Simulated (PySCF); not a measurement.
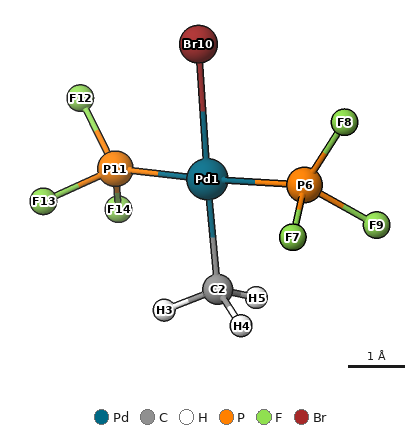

The structure as given in the input (ball-and-stick view, seen at a tilt; atoms are numbered from 1 in the order of the input). Sticks mark near contacts.

## Geometry relaxation, with input and output: CH₃BrF₆P₂Pd

CH₃BrF₆P₂Pd (trans-PdMe(PF3)2Br), SMILES [CH3][Pd]([Br])(<-[P](F)(F)F)<-[P](F)(F)F, computed with PBE0-D3(BJ)/def2-SVP geometry optimisation, gas phase (PySCF 2.14.0).

The run did not end well.

## Output
```
step   0  E = -4021.74750875  max force = 0.074720
step   1  E = -4021.77471334  max force = 0.016044
step   2  E = -4021.77702881  max force = 0.006548
step   3  E = -4021.77732476  max force = 0.001952
step   4  E = -4021.77734007  max force = 0.002603
step   5  E = -4021.77743444  max force = 0.001278
step   6  E = -4021.77745322  max force = 0.000451
step   7  E = -4021.77747047  max force = 0.001558
step   8  E = -4021.77748771  max force = 0.001797
step   9  E = -4021.77752411  max force = 0.001067
step  10  E = -4021.77756643  max force = 0.000557
step  11  E = -4021.77777440  max force = 0.003884
step  12  E = -4021.77766331  max force = 0.001670
step  13  E = -4021.77792236  max force = 0.000591
step  14  E = -4021.77803737  max force = 0.000749
step  15  E = -4021.77827426  max force = 0.003378
step  16  E = -4021.77841823  max force = 0.002417
step  17  E = -4021.77869451  max force = 0.000955
step  18  E = -4021.77905601  max force = 0.002339
step  19  E = -4021.77880667  max force = 0.003050
step  20  E = -4021.77918172  max force = 0.000996
step  21  E = -4021.77928355  max force = 0.000420
step  22  E = -4021.77947675  max force = 0.001334
step  23  E = -4021.77976549  max force = 0.001853
step  24  E = -4021.77976434  max force = 0.002224
step  25  E = -4021.78011909  max force = 0.001142
step  26  E = -4021.78020411  max force = 0.000769
step  27  E = -4021.78026306  max force = 0.000651
step  28  E = -4021.78033668  max force = 0.000679
step  29  E = -4021.78049974  max force = 0.000810
step  30  E = -4021.78052724  max force = 0.000628
optimisation not converged
```

## Trajectory as extended XYZ (Å, eV, eV/Å), 7 of the 31 frames kept, from step=0 to step=30
```
14
Properties=species:S:1:pos:R:3:forces:R:3 step=0 energy=-109437.32394
Pd   -0.4940   -0.0718   -0.0390   -1.6572   2.2780  -0.1575
C     1.5190   -0.0227    0.0313    1.3594   1.7625  -0.6736
H     1.8453   -0.9144    0.5123    0.7208  -0.9563   0.5991
H     2.0194    0.8725    0.5576   -0.9722  -1.1092  -0.5123
H     1.9075   -0.0162   -1.0208   -0.2487  -0.0997   0.5393
P    -0.5235    2.1890   -0.0170    1.7480  -0.0807   1.5987
F     0.1094    2.8701    1.2751   -0.2844  -0.6323   0.4330
F    -1.7029    3.1401   -0.1620   -2.3669   0.6781  -0.1323
F     0.3884    2.9727   -0.9816    1.2917   0.1686  -1.7981
Br   -2.9819    0.0040   -0.0665   -0.0632  -0.0215  -0.0140
P    -0.5687   -2.1746   -0.0274    0.5844  -0.0969  -2.0498
F    -1.7473   -3.0906   -0.3426   -2.3969  -0.5519  -0.7620
F    -0.2196   -2.8505    1.2632    1.1744  -1.2612   3.8422
F     0.4296   -2.9514   -0.9394    1.1107  -0.0775  -0.9126
14
Properties=species:S:1:pos:R:3:forces:R:3 step=5 energy=-109438.13825
Pd   -0.6000    0.0046   -0.0333    0.0306   0.0135   0.0090
C     1.4866   -0.0193   -0.0002   -0.0157   0.0090   0.0010
H     1.8784   -0.9185    0.4948   -0.0071  -0.0124   0.0007
H     1.8942    0.8465    0.5399    0.0138   0.0030  -0.0070
H     1.8313    0.0012   -1.0448    0.0013   0.0032  -0.0005
P    -0.4557    2.2276    0.0582   -0.0264   0.0223  -0.0209
F     0.1142    2.8360    1.3960    0.0039   0.0046   0.0258
F    -1.7039    3.1574   -0.1279    0.0145  -0.0125   0.0069
F     0.5192    2.9237   -0.9678   -0.0020  -0.0134   0.0090
Br   -3.0691    0.0307   -0.0633    0.0013  -0.0021   0.0026
P    -0.5284   -2.2213   -0.0608   -0.0254  -0.0657   0.0373
F    -1.7672   -3.0836   -0.4839    0.0173   0.0119  -0.0083
F    -0.1798   -2.9214    1.3089   -0.0165   0.0358  -0.0461
F     0.5607   -2.9075   -0.9725    0.0105   0.0026  -0.0096
14
Properties=species:S:1:pos:R:3:forces:R:3 step=10 energy=-109438.14185
Pd   -0.5847    0.0194   -0.0194   -0.0164  -0.0134  -0.0153
C     1.4972   -0.0346   -0.0383    0.0121   0.0012   0.0004
H     1.8808   -0.9580    0.4174   -0.0092  -0.0041   0.0003
H     1.9404    0.8069    0.5123    0.0096  -0.0078  -0.0088
H     1.8134    0.0106   -1.0913    0.0001   0.0047   0.0006
P    -0.4035    2.2268    0.2029   -0.0024   0.0043  -0.0286
F     0.1061    2.7534    1.5977    0.0048   0.0001   0.0139
F    -1.6240    3.1890   -0.0008    0.0052  -0.0022  -0.0029
F     0.6361    2.9557   -0.7333   -0.0024  -0.0031   0.0028
Br   -3.0561    0.0703    0.0125    0.0030   0.0104   0.0187
P    -0.5855   -2.2080   -0.1832    0.0107  -0.0041   0.0041
F    -1.8202   -2.9975   -0.7377    0.0011   0.0086   0.0014
F    -0.3592   -2.9924    1.1638   -0.0048  -0.0030   0.0037
F     0.5397   -2.8854   -1.0594   -0.0114   0.0086   0.0098
14
Properties=species:S:1:pos:R:3:forces:R:3 step=15 energy=-109438.16111
Pd   -0.5263    0.0539    0.0423    0.0383   0.0520   0.0164
C     1.5312   -0.1477   -0.1356   -0.0106  -0.0882  -0.0814
H     1.8573   -1.1179    0.2631    0.0100   0.0073   0.0030
H     2.0857    0.6404    0.3919   -0.0060  -0.0157   0.0181
H     1.7694   -0.0957   -1.2089    0.0062  -0.0066   0.0004
P    -0.1751    2.2332    0.2988   -0.0292  -0.0036   0.1376
F     0.2450    2.7228    1.7380   -0.0007  -0.0392  -0.0863
F    -1.3049    3.2744   -0.0010   -0.0648   0.0479  -0.0217
F     0.9821    2.8942   -0.5431    0.0434   0.0312  -0.0129
Br   -2.9698    0.3139    0.3289   -0.0085  -0.0138   0.0097
P    -0.8174   -2.1491   -0.2284    0.0509   0.1737  -0.0100
F    -2.0831   -2.6778   -0.9836   -0.0378  -0.0386  -0.0344
F    -0.8938   -3.0104    1.0832   -0.0318  -0.0732   0.0680
F     0.2803   -2.9781   -1.0023    0.0406  -0.0332  -0.0065
14
Properties=species:S:1:pos:R:3:forces:R:3 step=20 energy=-109438.18580
Pd   -0.4655    0.0737    0.0805    0.0346   0.0512  -0.0147
C     1.5492   -0.2352   -0.2780   -0.0028  -0.0168  -0.0089
H     1.8628   -1.2275    0.0715   -0.0225  -0.0078   0.0043
H     2.1758    0.5204    0.2140    0.0170  -0.0150  -0.0048
H     1.6966   -0.1699   -1.3673   -0.0035   0.0057   0.0028
P    -0.0503    2.2489    0.3392   -0.0110  -0.0077  -0.0073
F     0.2212    2.7593    1.8028   -0.0081  -0.0019   0.0155
F    -1.1162    3.3067   -0.1119    0.0016  -0.0064  -0.0105
F     1.2141    2.8662   -0.3773   -0.0082   0.0040   0.0241
Br   -2.8904    0.3949    0.5145    0.0047   0.0061  -0.0025
P    -0.9349   -2.0971   -0.1594   -0.0216  -0.0290   0.0331
F    -2.1179   -2.5110   -1.1031    0.0166  -0.0002  -0.0160
F    -1.3296   -2.8908    1.1391   -0.0087   0.0160  -0.0263
F     0.1656   -3.0822   -0.7215    0.0119   0.0017   0.0113
14
Properties=species:S:1:pos:R:3:forces:R:3 step=25 energy=-109438.21131
Pd   -0.4125    0.0930    0.0233   -0.0090  -0.0587   0.0256
C     1.5811   -0.2788   -0.3487   -0.0040   0.0086  -0.0293
H     1.8497   -1.2975   -0.0421    0.0189   0.0031   0.0047
H     2.2474    0.4347    0.1526   -0.0233   0.0144   0.0205
H     1.7026   -0.1795   -1.4397    0.0149  -0.0068   0.0097
P    -0.0221    2.2473    0.4297   -0.0139   0.0135   0.0130
F    -0.1479    2.6917    1.9334   -0.0292   0.0060  -0.0253
F    -0.9395    3.3220   -0.2527    0.0051   0.0070  -0.0050
F     1.3793    2.8981    0.1038    0.0296  -0.0276   0.0045
Br   -2.8481    0.4735    0.3823    0.0106   0.0003   0.0131
P    -0.9595   -2.0692   -0.1800    0.0460   0.0329  -0.0106
F    -1.9239   -2.4788   -1.3491   -0.0178  -0.0017  -0.0154
F    -1.6879   -2.7398    1.0370   -0.0214   0.0038   0.0124
F     0.1619   -3.1606   -0.4066   -0.0065   0.0050  -0.0178
14
Properties=species:S:1:pos:R:3:forces:R:3 step=30 energy=-109438.22241
Pd   -0.4114    0.0689    0.0809   -0.0042   0.0323   0.0039
C     1.5895   -0.2895   -0.2655    0.0048   0.0014   0.0095
H     1.8591   -1.3127    0.0261   -0.0037  -0.0007  -0.0011
H     2.2193    0.4186    0.2881    0.0063  -0.0036  -0.0005
H     1.7626   -0.1591   -1.3455   -0.0042   0.0010  -0.0007
P    -0.0329    2.2372    0.4657    0.0264  -0.0189  -0.0005
F    -0.3093    2.7700    1.9179   -0.0014  -0.0039  -0.0057
F    -0.8395    3.2919   -0.3712   -0.0016   0.0010  -0.0144
F     1.4155    2.8363    0.2635   -0.0053   0.0049   0.0062
Br   -2.8335    0.4966    0.4780   -0.0009  -0.0071  -0.0071
P    -0.9602   -2.0653   -0.2808   -0.0196   0.0006   0.0098
F    -1.8788   -2.3695   -1.5184   -0.0026   0.0040   0.0044
F    -1.7571   -2.8161    0.8442   -0.0001  -0.0045   0.0034
F     0.1574   -3.1513   -0.5397    0.0061  -0.0063  -0.0072
```

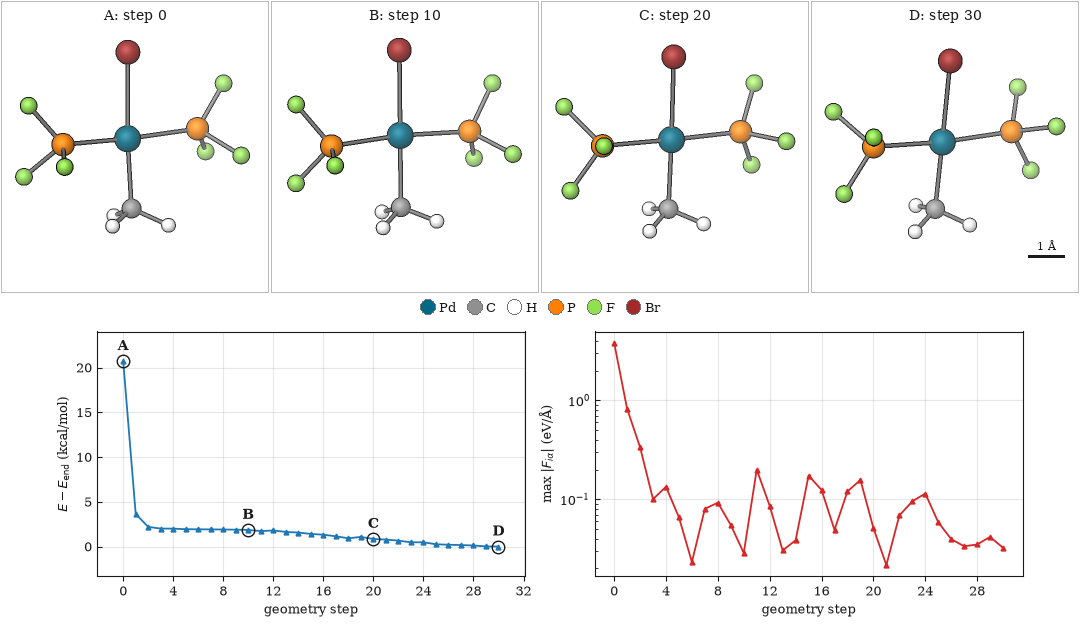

Frames of the relaxation (ball-and-stick view, seen at a tilt) above the curves, on which the letters mark them (steps are counted from 0).

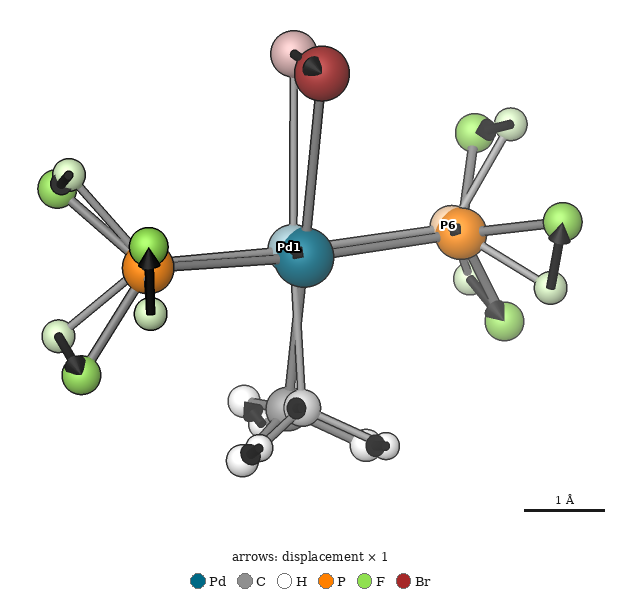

Start (faint) and end (solid) with the displacements as black arrows, at true length (ball-and-stick view, seen at a tilt). The two geometries are laid on each other by the best rigid fit. The relaxation stopped without meeting its thresholds, so the last structure isn't shown to be converged. The energy falls by 20.7 kcal/mol in 30 geometry steps. The largest force component goes from 3.8 to 0.032 eV/Å. The largest move after the best rigid fit is that of F14, 0.93 Å. Largest moves by element: F 0.93 Å, Br 0.71 Å, H 0.52 Å, C 0.39 Å, Pd 0.18 Å, P 0.17 Å. Distances before and after: Pd1–P11 2.104 → 2.233 Å, P11–F13 1.498 → 1.570 Å, C2–H4 1.153 → 1.098 Å, P6–F8 1.522 → 1.569 Å. Among the angles that change: Pd1–P11–F12 128.8° → 117.2°, Pd1–P6–F8 129.3° → 118.2°, Pd1–C2–H4 117.9° → 111.1°. (Atoms are counted from 1 in the order of the input.)

This output came from the following input.

## The input
```
{"job": {"xc": "PBE0", "basis": "def2-SVP", "d3": "d3bj", "grid": 1, "maxiter": 30, "shake": 0.03, "kind": "geom"}, "charge": 0, "multiplicity": 1}
Pd    -0.494020    -0.071820    -0.038970
C      1.519010    -0.022680     0.031320
H      1.845250    -0.914400     0.512320
H      2.019420     0.872490     0.557640
H      1.907480    -0.016150    -1.020800
P     -0.523540     2.188950    -0.016990
F      0.109350     2.870080     1.275060
F     -1.702870     3.140120    -0.162040
F      0.388440     2.972740    -0.981630
Br    -2.981850     0.003960    -0.066520
P     -0.568730    -2.174620    -0.027410
F     -1.747310    -3.090570    -0.342620
F     -0.219620    -2.850530     1.263250
F      0.429570    -2.951400    -0.939390
```

The first line tells a small driver script what to run in PySCF; the rest is the geometry in Å.

Command:
```bash
OMP_NUM_THREADS=1 python <driver script> task.json out
```

## Outcome

| quantity | value |
| --- | --- |
| outcome | not converged |
| total energy | −4021.780527 hartree |
| dipole moment | 3.48 D |
| point group | C1 |
| hardware | 1 CPU thread, shared host |
| wall time | 22 min |
| peak memory | 1.4 GiB |

The run did not converge. At least one of its steps failed, so the values that rest on that step are not results.

Hardware used: one thread of Arm Neoverse V2. The machine was shared with other jobs.
